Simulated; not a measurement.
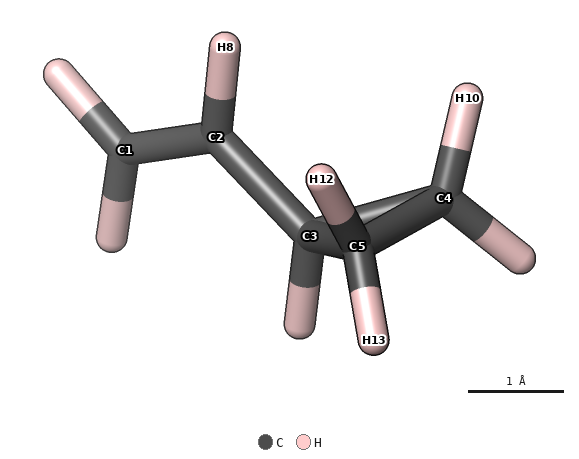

*The structure as given in the input (stick view, seen at a tilt; atoms are numbered from 1 in the order of the input).*

## C5H8: frequency calculation

System: C5H8 (Ethenylcyclopropane).
Method: HF/6-31G*, RHF.

The geometry was optimised with HF/6-31G*. Figures and captions count atoms from 1; the log counts them from 0 in places.

### Input
```yaml
crystal:
  periodic: [false, false, false]
  atoms:
    - symbol: C
      position_ang: [-1.969959, -1.123846, -0.028103]
    - symbol: C
      position_ang: [-1.101934, -0.130326, -0.001214]
    - symbol: C
      position_ang: [0.372843, -0.285758, -0.008901]
    - symbol: C
      position_ang: [1.229720, 0.719977, -0.728731]
    - symbol: C
      position_ang: [1.232991, 0.677323, 0.763442]
    - symbol: H
      position_ang: [-3.030107, -0.944957, -0.020795]
    - symbol: H
      position_ang: [-1.655260, -2.153130, -0.058445]
    - symbol: H
      position_ang: [-1.466556, 0.885524, 0.028963]
    - symbol: H
      position_ang: [0.714978, -1.306433, -0.038794]
    - symbol: H
      position_ang: [0.735813, 1.544845, -1.212405]
    - symbol: H
      position_ang: [2.095310, 0.357806, -1.254770]
    - symbol: H
      position_ang: [0.741302, 1.473149, 1.295606]
    - symbol: H
      position_ang: [2.100848, 0.285826, 1.264128]
basis:
  gaussian:
    orbitals: "6-31G*"
hamiltonian:
  xc: hf
phonons:
  temperatures: {t_min: 298.15, t_max: 298.15, t_step: 1}
total_charge: 0
```

Machine: 1 thread of Arm Neoverse V1, 24 GiB of memory available, shared host.

Launch command:
```bash
dft run input.yaml --threads 1 --pin off --max-ram 3480MiB --events-out events.jsonl --progress --plain --runs-dir runs
```

### Output
```
Functional definition: HF
  name "HF"
  exchange = exact_x
  correlation = 0
1097 factors; integrals over basis functions are off by at most 4.2e-4 eV
mean field evaluation 1: about -5274.7821 eV, gradient 2.9e1 eV
mean field evaluation 2: about -5274.8676 eV, gradient 2.9e1 eV
mean field evaluation 4: about -5277.3567 eV, gradient 3.0e0 eV
mean field evaluation 8: about -5277.3820 eV, gradient 1.6e-1 eV
mean field -5277.38205287 eV, -193.9402133050 hartree, gradient 2.6e-5 eV, S^2 0.000000; 0 other end points of the search recorded, 0 dependent functions left out
the calculation of the forces begins
reference -5277.38205287 eV, -193.9402133050 hartree; 19, 19 occupied and 72, 72 virtual orbitals, 1097 factors
these checks for a lower state are left out or cut short: stability, starts, cluster_reference, orbital_swaps, neighbouring_geometries, increment
1097 factors; integrals over basis functions are off by at most 4.3e-4 eV
mean field evaluation 16: about -5277.3818 eV, gradient 4.9e-4 eV
mean field -5277.38179602 eV, -193.9402038658 hartree, gradient 4.6e-6 eV, S^2 0.000000; 0 other end points of the search recorded, 0 dependent functions left out
[... from here on the field's lines of each further geometry are left out, up to the last ...]
the calculation of the forces begins
reference -5277.38201377 eV, -193.9402118679 hartree; 19, 19 occupied and 72, 72 virtual orbitals, 1097 factors
these checks for a lower state are left out or cut short: stability, starts, cluster_reference, orbital_swaps, neighbouring_geometries, increment
1097 factors; integrals over basis functions are off by at most 4.2e-4 eV
mean field evaluation 480: about -5277.3820 eV, gradient 1.5e-6 eV
mean field -5277.38201425 eV, -193.9402118856 hartree, gradient 1.5e-6 eV, S^2 0.000000; 0 other end points of the search recorded, 0 dependent functions left out
the calculation of the forces begins
reference -5277.38201425 eV, -193.9402118856 hartree; 19, 19 occupied and 72, 72 virtual orbitals, 1097 factors
Total energy: -5277.38205287 eV, -193.9402133050 hartree
Atom 0 at    -1.969959    -1.123846    -0.028103 Å, force     0.000307     0.000365     0.000016 eV/Å
Atom 1 at    -1.101934    -0.130326    -0.001214 Å, force     0.000529    -0.000015    -0.000158 eV/Å
Atom 2 at     0.372843    -0.285758    -0.008901 Å, force    -0.001106     0.000141     0.000661 eV/Å
Atom 3 at     1.229720     0.719977    -0.728731 Å, force     0.000282    -0.000138     0.000015 eV/Å
Atom 4 at     1.232991     0.677323     0.763442 Å, force     0.000458    -0.000110    -0.000010 eV/Å
Atom 5 at    -3.030107    -0.944957    -0.020795 Å, force    -0.000094    -0.000191     0.000365 eV/Å
Atom 6 at    -1.655260    -2.153130    -0.058445 Å, force    -0.000067     0.000141    -0.000263 eV/Å
Atom 7 at    -1.466556     0.885524     0.028963 Å, force    -0.000242    -0.000253    -0.000369 eV/Å
Atom 8 at     0.714978    -1.306433    -0.038794 Å, force     0.000045     0.000058    -0.000237 eV/Å
Atom 9 at     0.735813     1.544845    -1.212405 Å, force    -0.000130    -0.000121    -0.000119 eV/Å
Atom 10 at     2.095310     0.357806    -1.254770 Å, force     0.000071     0.000138     0.000137 eV/Å
Atom 11 at     0.741302     1.473149     1.295606 Å, force    -0.000054    -0.000112     0.000054 eV/Å
Atom 12 at     2.100848     0.285826     1.264128 Å, force     0.000002     0.000096    -0.000093 eV/Å
Dipole moment:     0.083192     0.041644     0.001012 e Å
Vibrations: 122.13 291.65 339.16 475.60 738.66 832.21 888.71 899.58 1022.18 1035.65 1054.15 1098.87 1138.56 1189.79 1209.55 1252.94 1311.37 1316.60 1341.09 1439.05 1486.97 1608.40 1613.83 1665.82 1875.98 3304.89 3309.19 3315.37 3330.59 3332.27 3380.29 3396.37 3407.04 cm⁻¹, zero-point energy 3.349093 eV
```

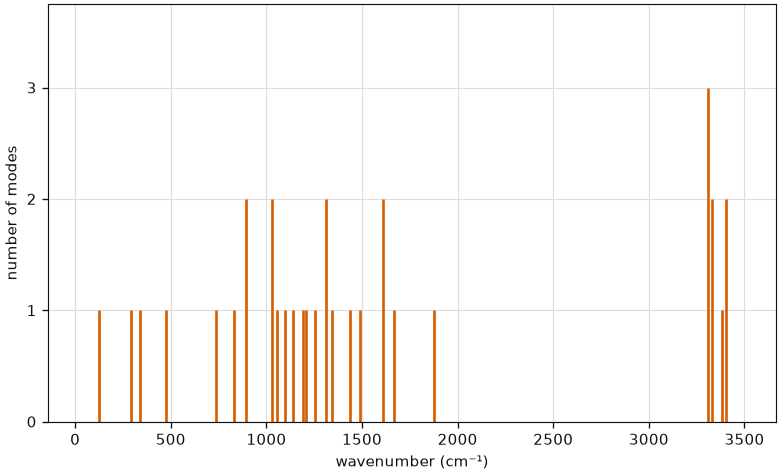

*Harmonic vibrational wavenumbers from the force constants; neighbouring modes closer than 15 cm⁻¹ are counted in one stick.*

33 modes from 122 to 3407 cm⁻¹, none imaginary.

### Results in brief

- outcome: converged
- total energy: −193.940213 hartree
- basis functions: 91
- largest force: 0.001 eV/Å
- zero-point energy: 0.123077 hartree
- dipole moment: 0.45 D
- wavenumbers, lowest and highest: 122 and 3407 cm⁻¹
- wall time: 2.4 min
- peak memory: 0.17 GiB
